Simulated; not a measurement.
## CdSe2: single-point calculation

- system: CdSe2 (6 atoms in the cell)
- method: DFT PBE, scalar-relativistic, plane waves, PAW, no spin polarisation

The structure was made by a generator, so it may or may not be a known phase.

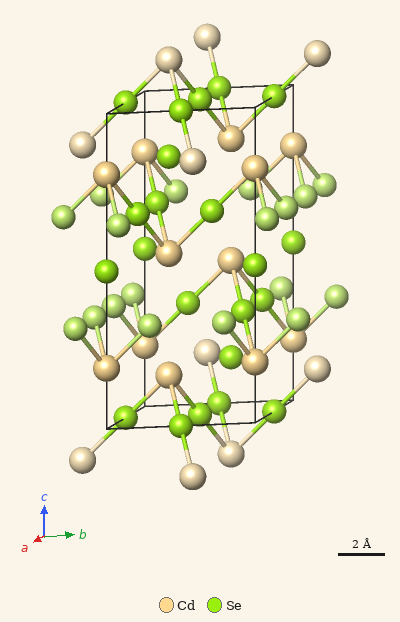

The structure as given in the input (ball-and-stick view of the cell 3 times as large as that of the calculation, set on its symmetry axes, seen slightly off an axis; neighbours outside the cell are drawn fainter).

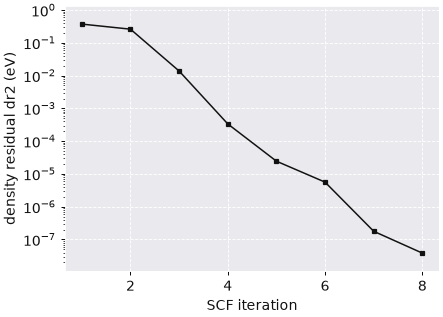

Convergence of the self-consistent field: density residual dr2 against the SCF iteration. The residual falls at every step.

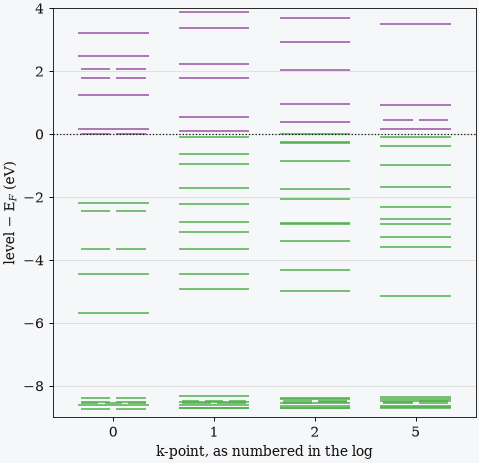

Kohn–Sham levels near the Fermi level (dotted) at the few k-points that the log prints; levels within 0.02 eV of each other stand side by side. The system is metallic on the full mesh.

The input and output of the run follow.

## Input file
```yaml
crystal:
  lattice:
    - [3.38481857, 1.95422591, 4.66840067]
    - [-3.38481857, 1.95422591, 4.66840067]
    - [0.0, -3.90845182, 4.66840067]
  atoms:
    - { symbol: Cd, position: [0.19306592, 0.19306592, 0.19306592] }
    - { symbol: Cd, position: [0.80693408, 0.80693408, 0.80693408] }
    - { symbol: Se, position: [0.5, 0.5, 0.0] }
    - { symbol: Se, position: [0.0, 0.5, 0.5] }
    - { symbol: Se, position: [0.5, 0.0, 0.5] }
    - { symbol: Se, position: [0.5, 0.5, 0.5] }
basis:
  ecutwfc: 420
kpoints:
  mp_grid: { grid: [3, 3, 3] }
hamiltonian:
  xc: pbe
scf:
  occupations: { method: gaussian, width: 0.1 }
  lower_state_search: "off"
output:
  forces: true
  stress: true
  eigenvalues: true
```

Command:
```bash
dft run input.yaml --threads 1 --pin off --max-ram 2560MiB --backend cpu --events-out ev --progress --plain --runs-dir out
```

## Output
```
Engine: dft, x86_64-unknown-linux-gnu
Pseudopotentials: kind: paw
Pseudopotential: Cd, paw, valence charge 20, recommended cutoff 420 eV (normal), Cd.paw
Pseudopotential: Se, paw, valence charge 16, recommended cutoff 420 eV (normal), Se.paw
Functional definition: PBE
  parameter kappa = 0.804
  parameter beta = 0.06672455060314922
  exchange = pbe_x(kappa = kappa, mu = beta*pi^2/3)
  correlation = pbe_c(beta = beta)
Crystal: 6 atoms, lattice volume = 185.280 Å³
Basis set: ecut = 420 eV, 3621 PW (Γ), exchange–correlation on 90×90×90 points (8 copies of the dense FFT grid, shifted against one another)
Bands: 63, of which v1, the nominal top of the filled ones, is band 52 counted from 1 (51 counted from 0)
Symmetry: 12 space group operations
Space group: R-3m (ITA 166), of the structure as read, at distance tolerance 5.7e-5 Å
k-points: 6 of 27
Non-local potential: Cd, projectors of the file, l = 0: 3, l = 1: 2, l = 2: 2, l = 3: 1
Non-local potential: Se, projectors of the file, l = 0: 2, l = 1: 2, l = 2: 3, l = 3: 1
PAW form: soft (Blöchl's): semilocal exchange-correlation on the pseudo side does not see the compensation charge
PAW one-centre angular grid: Cd, 590 points (default); XC on 64 Gauss nodes
PAW one-centre angular grid: Se, 590 points (default); XC on 64 Gauss nodes
Initial density: superposition of atomic densities (neutral atoms: chi_scale 0, normalization atom), corrected by the library's trained network
Initial wavefunctions: pseudopotential atomic-orbital guess
Functional: x = pbe(κ = 0.804, μ = 0.2195149727645171), c = pbe(β = 0.06672455060314922)
SCF iter   1: F=—  HF=-38382.247663 eV  |F-HF|=—  |Δ(HF+E_count)|=         —  Δρ=8.43e-3  dr2=3.73e-1  ethr=1.77e-3  ⟨swp⟩=6.5  Hψ=1362  notcnv=0  defer=6
preconditioner: auto → LDOS  [insulator: Δε(μ)=0.170 eV  Ē_g=10.412 eV  σ=0.100 eV  W_gap=0.61  n_scr=50 (ndim 8)  ℏωp=18.9 eV  f_vac=0.146  D(μ)=3.88/eV (n_scr^D=20)  ε∞_Penn≈4.3  β→1.0]
SCF iter   2: F=—  HF=-38382.214995 eV  |F-HF|=—  |Δ(HF+E_count)|=   3.27e-2  Δρ=6.90e-3  dr2=2.61e-1  ethr=3.58e-4  ⟨swp⟩=2.0  Hψ=608  notcnv=0  defer=22
SCF iter   3: F=—  HF=-38382.184897 eV  |F-HF|=—  |Δ(HF+E_count)|=   3.01e-2  Δρ=1.55e-3  dr2=1.38e-2  ethr=2.51e-4  ⟨swp⟩=2.0  Hψ=488  notcnv=0  defer=22
SCF iter   4: F=—  HF=-38382.183024 eV  |F-HF|=—  |Δ(HF+E_count)|=   1.87e-3  Δρ=2.62e-4  dr2=3.36e-4  ethr=1.33e-5  ⟨swp⟩=1.7  Hψ=392  notcnv=0  defer=22
SCF iter   5: F=—  HF=-38382.183019 eV  |F-HF|=—  |Δ(HF+E_count)|=   4.89e-6  Δρ=9.17e-5  dr2=2.45e-5  ethr=3.23e-7  ⟨swp⟩=2.0  Hψ=458  notcnv=0  defer=22
SCF iter   6: F=—  HF=-38382.182980 eV  |F-HF|=—  |Δ(HF+E_count)|=   3.91e-5  Δρ=3.49e-5  dr2=5.62e-6  ethr=2.36e-8  ⟨swp⟩=2.0  Hψ=480  notcnv=0  defer=22
SCF iter   7: F=—  HF=-38382.182979 eV  |F-HF|=—  |Δ(HF+E_count)|=   2.60e-7  Δρ=1.11e-5  dr2=1.78e-7  ethr=5.41e-9  ⟨swp⟩=2.0  Hψ=480  notcnv=0  defer=22
SCF iter   8: F=-38382.182979 eV  HF=-38382.182979 eV  |F-HF|=2.54e-8  |Δ(HF+E_count)|=   2.84e-9  Δρ=3.20e-6  dr2=3.84e-8  ethr=9.62e-11  ⟨swp⟩=9.8  Hψ=1617  notcnv=0
SCF 1 converged in 8 iterations: F = -38382.182979 eV  dr2 = 3.84e-8
  greatest PAW one-centre occupation: 1.000 electrons in one spin orbital (limit 2), on the Cd atom at site 1 (counted from 0), in its partial waves of l = 0
SCF converged after 8 iterations
Free energy (F): -38382.182979 eV
Harris-Foulkes:  -38382.182979 eV  (|F-HF|=2.54e-8)
Internal energy: -38382.149608 eV  (E = F + TS)
E sigma→0 (E₀):  -38382.166294 eV
Entropy (-TS):   -0.033371 eV (-5.562 meV/atom)
Fermi energy:    6.581045 eV
--- Per-component energies (eV) ---
  E_band       = -2717.808948
  E_kinetic    = 1472.546909
  E_local      = -18498.025494  (includes V_loc(G=0)·N_el)
  E_nonlocal   = -2311.684151
  E_hartree    = 8828.657999
  E_xc         = -762.545424
  E_vxc        = -825.288436  (∫ρ·V_xc dr)
  E_paw        = -15815.505897  (= ΣΔE_a)
  E_vpaw       = -212.678634  (= ΣTr[D̂ρ^β])
  E_aug_tail   = -0.002277  (compensation charges beyond the density's cutoff)
  E_ewald      = -11295.591274
  E_smearing   = -0.033371  (= −TS)
  E_closure    = 0.000000  (closes the sum)
  Σ components = -38382.182979   (vs F -38382.182979, Δ=0.00e0)
--- Forces (eV/Å), atoms counted from 1 ---
  atom   1  Cd    -0.00000000     0.00000000    -0.00055280
  atom   2  Cd    -0.00000000    -0.00000000     0.00055280
  atom   3  Se     0.00000000     0.00000000     0.00000000
  atom   4  Se     0.00000000    -0.00000000    -0.00000000
  atom   5  Se     0.00000000    -0.00000000    -0.00000000
  atom   6  Se     0.00000000     0.00000000     0.00000000
  max |Σ_I F_I| component: 1.73e-18 eV/Å
--- Stress (GPa, compression-positive) ---
       -1.765411       0.000000       0.000000
        0.000000      -1.765411       0.000000
        0.000000       0.000000      -1.265525
  P = ⅓ Tr σ = -1.5988 GPa (-15.988 kbar)
--- Band table (eV; the first three rows and the last of 6) ---
  k-point 0: bands = ["-96.0604", "-96.0603", "-57.1354", "-57.1354", "-57.1228", "-57.1228", "-57.1225", "-57.1225", "-41.2910", "-41.2900", "-41.2900", "-41.2834", "-41.2817", "-41.2817", "-41.2098", "-41.2098", "-41.2079", "-41.1534", "-41.1534", "-41.1524", "-41.1423", "-41.1418", "-41.1418", "-41.0474", "-40.9994", "-40.9994", "-40.8588", "-40.8588", "-7.2807", "-5.6193", "-5.6193", "-4.7353", "-2.1390", "-2.1390", "-2.0322", "-1.9523", "-1.9523", "-1.9512", "-1.9212", "-1.9212", "-1.7882", "-1.7882", "0.9077", "2.1482", "2.9174", "2.9174", "4.1384", "4.1384", "4.4054", "6.5936", "6.5936", "6.7404", "7.8324", "8.3673", "8.3673", "8.6429", "8.6429", "9.0705", "9.7851", "12.7820", "13.7564", "13.7564", "14.1916"]
  k-point 1: bands = ["-96.0604", "-96.0603", "-57.1354", "-57.1354", "-57.1228", "-57.1228", "-57.1226", "-57.1225", "-41.2907", "-41.2901", "-41.2900", "-41.2831", "-41.2820", "-41.2817", "-41.2098", "-41.2094", "-41.2083", "-41.1534", "-41.1532", "-41.1526", "-41.1422", "-41.1419", "-41.1418", "-41.0474", "-40.9994", "-40.9994", "-40.8589", "-40.8589", "-7.0486", "-5.9456", "-5.6330", "-4.8436", "-2.1316", "-2.1079", "-2.0351", "-1.9661", "-1.9579", "-1.9361", "-1.9106", "-1.9081", "-1.8908", "-1.7498", "1.6752", "2.1251", "2.9327", "3.4632", "3.7764", "4.3674", "4.8667", "5.6378", "5.9396", "6.4944", "6.6938", "7.1282", "8.3605", "8.7946", "9.9543", "10.4587", "11.1653", "12.2779", "12.7341", "13.2367", "13.8968"]
  k-point 2: bands = ["-96.0604", "-96.0603", "-57.1354", "-57.1354", "-57.1229", "-57.1228", "-57.1226", "-57.1225", "-41.2907", "-41.2902", "-41.2899", "-41.2830", "-41.2820", "-41.2816", "-41.2098", "-41.2094", "-41.2083", "-41.1534", "-41.1532", "-41.1526", "-41.1422", "-41.1419", "-41.1418", "-41.0474", "-40.9995", "-40.9994", "-40.8589", "-40.8589", "-6.8963", "-6.0304", "-5.6630", "-5.0130", "-2.1336", "-2.1049", "-2.0469", "-1.9665", "-1.9460", "-1.9314", "-1.9078", "-1.8982", "-1.8232", "-1.8028", "1.6082", "2.2590", "3.1864", "3.7106", "3.7628", "4.5133", "4.8325", "5.7433", "6.3122", "6.3354", "6.5797", "6.9781", "7.5467", "8.6055", "9.5249", "10.2737", "11.2039", "12.8270", "13.1826", "13.3533", "13.9601"]
  k-point 5: bands = ["-96.0604", "-96.0603", "-57.1354", "-57.1354", "-57.1229", "-57.1228", "-57.1226", "-57.1225", "-41.2907", "-41.2901", "-41.2899", "-41.2831", "-41.2820", "-41.2816", "-41.2098", "-41.2094", "-41.2083", "-41.1534", "-41.1532", "-41.1526", "-41.1422", "-41.1419", "-41.1418", "-41.0474", "-40.9995", "-40.9995", "-40.8589", "-40.8589", "-6.6256", "-6.2582", "-5.6684", "-5.1827", "-2.1300", "-2.1041", "-2.0467", "-1.9484", "-1.9466", "-1.9271", "-1.9111", "-1.9025", "-1.8482", "-1.7576", "1.4334", "2.9978", "3.3162", "3.7229", "3.8947", "4.2537", "4.9138", "5.5923", "6.1994", "6.4940", "6.7392", "7.0206", "7.0374", "7.5232", "10.0954", "10.7488", "11.2437", "12.5616", "12.7653", "13.8862", "14.2619"]
```

## Results in brief

- outcome: converged
- space group (tolerance 0.01 Å): R-3m (166)
- electrons treated: 104
- free energy: −38382.1830 eV
- Fermi energy: 6.581 eV
- gap on the k-point mesh: none (metallic)
- pressure: −1.60 GPa
- largest force (length of the vector): 0.001 eV/Å
- hardware: 1 thread of Intel Xeon @ 2.50GHz (Skylake/Cascade Lake), 189 GiB of memory available, shared host
- wall time: 16 s (CPU time 8.8 s; the host was busy)
- peak memory: 0.48 GiB
